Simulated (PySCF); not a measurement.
# One shape, several levels: C3H8BCl (SMILES CC(C)BCl)

We compute a comparison of 6 runs (HF/STO-3G, HF/3-21G, B3LYP/6-31G*, TPSS/6-31G*, MP2/def2-SVP) of C3H8BCl. 

Program for the calculation: PySCF 2.14.0.

**1. Starting point**

C3H8BCl: 13 atoms, total charge 0, spin state singlet. As SMILES, `CC(C)BCl`. The shape is that of a PBE0-D4/def2-TZVP optimisation. This is one conformer, not always the lowest.

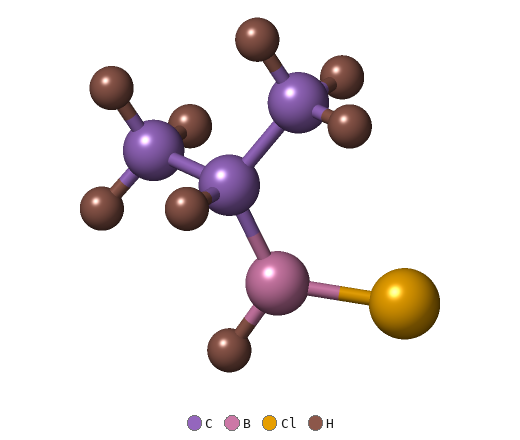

The structure, seen from a chosen angle (carbon purple, boron pink, chlorine amber, hydrogen brown).

**2. Energy and gradient at HF/STO-3G (run 1)**

Input file run.py:

```python
# CC(C)BCl
from pyscf import gto, scf

mol = gto.M(
    atom=[
    ('C', (-1.274000, -0.549900, 0.324100)),
    ('C', (0.050200, 0.199500, 0.308700)),
    ('C', (1.232400, -0.737400, 0.030800)),
    ('B', (0.134300, 1.461200, -0.601000)),
    ('Cl', (-1.242600, 2.091200, -1.477400)),
    ('H', (-2.109800, 0.106400, 0.573600)),
    ('H', (-1.485900, -0.986700, -0.655800)),
    ('H', (-1.254200, -1.365600, 1.052100)),
    ('H', (0.222000, 0.627100, 1.314000)),
    ('H', (2.187900, -0.209300, 0.064400)),
    ('H', (1.140900, -1.197700, -0.957100)),
    ('H', (1.265500, -1.546000, 0.765700)),
    ('H', (1.153600, 2.072500, -0.727400)),
],
    max_memory=1860,
    verbose=4,
    charge=0,
    basis='sto-3g',
    spin=0,
)

hf = scf.RHF(mol)
hf.conv_tol = 1e-10
hf.kernel()
if not hf.converged:
    hf = hf.newton().run(hf.mo_coeff, hf.mo_occ)

e_final = hf.e_tot
print('E = %.10f Eh' % e_final)
grad = hf.nuc_grad_method().kernel()
hf.analyze()
```

Launch:

```sh
$ OMP_NUM_THREADS=1 python run.py
```

Standard output:

```text
PySCF version 2.14.0

[... 81 lines left out ...]
One-electron Energy =                -1228.062787700354420
[... 9 lines left out ...]
MO #5   energy= -10.3745688705181  occ= 2
[... 7 lines left out ...]
MO #13  energy= -0.788993666765991 occ= 2
[... 7 lines left out ...]
MO #21  energy= -0.448986437363939 occ= 2
[... 7 lines left out ...]
MO #29  energy= 0.644145621042491  occ= 0
[... 7 lines left out ...]
MO #37  energy= 0.81899322337688   occ= 0
[... 53 lines left out ...]
Dipole moment(X, Y, Z, Debye):  1.30918, -0.96337,  1.18357
```

Run time: 4.2 s. Hardware: 1 thread of Intel Xeon at 2.70GHz, shared host; peak memory 0.12 GiB.

**3. Energy and gradient at HF/3-21G (run 2)**

Input file calc.py:

```python
from pyscf import gto

molecule = gto.M(
    atom='''
C       -1.274000      -0.549900       0.324100
C        0.050200       0.199500       0.308700
C        1.232400      -0.737400       0.030800
B        0.134300       1.461200      -0.601000
Cl      -1.242600       2.091200      -1.477400
H       -2.109800       0.106400       0.573600
H       -1.485900      -0.986700      -0.655800
H       -1.254200      -1.365600       1.052100
H        0.222000       0.627100       1.314000
H        2.187900      -0.209300       0.064400
H        1.140900      -1.197700      -0.957100
H        1.265500      -1.546000       0.765700
H        1.153600       2.072500      -0.727400
''',
    max_memory=1860,
    basis='3-21g',
    verbose=3,
    spin=0,
)

hf = molecule.RHF()
hf.conv_tol = 1e-10
hf.kernel()
if not hf.converged:
    hf = hf.newton().run(hf.mo_coeff, hf.mo_occ)

e_tot = hf.e_tot
print('Final energy', e_tot)
grad = hf.nuc_grad_method().kernel()
hf.analyze()
```

Launch:

```sh
$ OMP_NUM_THREADS=1 python calc.py
```

Standard output:

```text
converged SCF energy = -599.486699967857
[... 19 lines left out ...]
MO #10  energy= -1.12372773538365  occ= 2
[... 10 lines left out ...]
MO #21  energy= -0.487512834071302 occ= 2
[... 10 lines left out ...]
MO #32  energy= 0.351133585870175  occ= 0
[... 10 lines left out ...]
MO #43  energy= 0.838395385234832  occ= 0
[... 10 lines left out ...]
MO #54  energy= 1.31955911147698   occ= 0
[... 10 lines left out ...]
MO #65  energy= 2.54375092099022   occ= 0
[... 14 lines left out ...]
Dipole moment(X, Y, Z, Debye):  1.34319, -1.21395,  1.32883
```

It took 5.7 s on 1 thread of Intel Xeon at 2.70GHz, shared host; peak memory 0.14 GiB.

Run 3 isn't shown in full; the table further down has it.

**4. Energy and forces at TPSS/6-31G(d) (spherical functions) (run 4)**

Changes to calc.py since step 3:

```diff
@@ -1,4 +1,4 @@
-from pyscf import gto
+from pyscf import gto, dft
 
-molecule = gto.M(
+mol = gto.M(
     atom='''
@@ -18,17 +18,18 @@
 ''',
+    verbose=4,
     max_memory=1860,
-    basis='3-21g',
-    verbose=3,
-    spin=0,
+    basis='6-31g*',
 )
 
-hf = molecule.RHF()
-hf.conv_tol = 1e-10
-hf.kernel()
-if not hf.converged:
-    hf = hf.newton().run(hf.mo_coeff, hf.mo_occ)
+mf = dft.RKS(mol, xc='tpss')
+mf.grids.level = 5
+mf.conv_tol = 1e-10
+mf.kernel()
+if not mf.converged:
+    mf = mf.newton().run(mf.mo_coeff, mf.mo_occ)
 
-e_tot = hf.e_tot
-print('Final energy', e_tot)
-grad = hf.nuc_grad_method().kernel()
-hf.analyze()
+etot = mf.e_tot
+print('Final energy', etot)
+grad = mf.nuc_grad_method().kernel()
+dip = mf.dip_moment()
+pop, q = mf.mulliken_pop()
```

Launch:

```sh
$ OMP_NUM_THREADS=1 python calc.py
```

Standard output:

```text
PySCF version 2.14.0

[... 84 lines left out ...]
converged SCF energy = -604.248409444616
Final energy -604.2484094446163
[... 12 lines left out ...]
Dipole moment(X, Y, Z, Debye):  0.66020, -0.90734,  0.92460
[... 104 lines left out ...]
charge of   12H =      0.01022
```

It took 1.7 min on 1 thread of Intel Xeon at 2.70GHz, shared host; peak memory 0.93 GiB.

Run 5 isn't shown in full; the table further down has it.

**5. Energy and forces at MP2/def2-SVP (run 6)**

Input file run.py:

```python
from pyscf import gto, mp

mol = gto.M(
    atom='''
C       -1.274000      -0.549900       0.324100
C        0.050200       0.199500       0.308700
C        1.232400      -0.737400       0.030800
B        0.134300       1.461200      -0.601000
Cl      -1.242600       2.091200      -1.477400
H       -2.109800       0.106400       0.573600
H       -1.485900      -0.986700      -0.655800
H       -1.254200      -1.365600       1.052100
H        0.222000       0.627100       1.314000
H        2.187900      -0.209300       0.064400
H        1.140900      -1.197700      -0.957100
H        1.265500      -1.546000       0.765700
H        1.153600       2.072500      -0.727400
''',
    verbose=3,
    max_memory=1860,
    basis='def2-svp',
)

hf = mol.RHF()
hf.conv_tol = 1e-10
hf.kernel()
if not hf.converged:
    hf = hf.newton().run(hf.mo_coeff, hf.mo_occ)

pt = mp.MP2(hf, frozen=9).run()
energy = pt.e_tot
print(f'total energy: {energy:.8f} hartree')
grad = pt.nuc_grad_method().kernel()
dip = hf.dip_moment()
pop, q = hf.mulliken_pop()
```

Launch:

```sh
$ OMP_NUM_THREADS=1 python run.py
```

Standard output:

```text
converged SCF energy = -602.240362285154
[... 2 lines left out ...]
total energy: -602.89218512 hartree
[... 8 lines left out ...]
Dipole moment(X, Y, Z, Debye):  0.74588, -0.77128,  0.85686
[... 128 lines left out ...]
charge of   12H =     -0.06791
```

Run time: 38 s. Hardware: 1 thread of Intel Xeon at 2.70GHz, shared host; peak memory 1 GiB.

**6. All runs side by side**

```csv
run,level,integration grid,Cartesian functions,energy (Eh),dipole moment (D) of the reference,HOMO energy (eV),LUMO energy (eV),wall time
1,HF/STO-3G,–,no,-595.881214,2.01,-10.05,6.17,4.2 s
2,HF/3-21G,–,no,-599.486700,2.25,-11.51,2.63,5.7 s
3,B3LYP/6-31G* (spherical functions),5,no,-604.219759,1.46,-7.81,-1.12,51 s
4,TPSS/6-31G* (spherical functions),5,no,-604.248409,1.45,-6.82,-1.77,1.7 min
5,B3LYP/6-31G* (Cartesian functions),5,yes,-604.225561,1.45,-7.81,-1.12,65 s
6,MP2/def2-SVP,–,no,-602.892185,1.37,-11.42,2.71,38 s
```

**7. Results**

| quantity | value |
| --- | --- |
| run 6: total energy | -602.89219 Eh |
| run 6: dipole moment (Hartree–Fock density) | 1.37 D |
| run 6: HOMO energy (Hartree–Fock orbitals) | -11.42 eV |
| run 6: LUMO energy (Hartree–Fock orbitals) | 2.71 eV |
| run 6: HOMO–LUMO gap (Hartree–Fock orbitals) | 14.13 eV |
| run 6: correlation energy (9 core orbitals frozen) | -651.8 mEh |
| run 6: largest force on an atom | 0.345 eV/Å |

In words: Over runs 1, 2, 3, 4, 5 the dipole moment (its size) runs from 1.45 D (TPSS/6-31G*) to 2.25 D (HF/3-21G). The two ends differ in method and basis. Over runs 1, 2, 3, 4, 5 the HOMO–LUMO gap runs from 5.04 eV (TPSS/6-31G*) to 16.21 eV (HF/STO-3G). Totals of different functionals can't be ranked against each other. In run 1 the basis is minimal, so the values are rough. All runs together took 4.4 min, the longest 1.7 min.
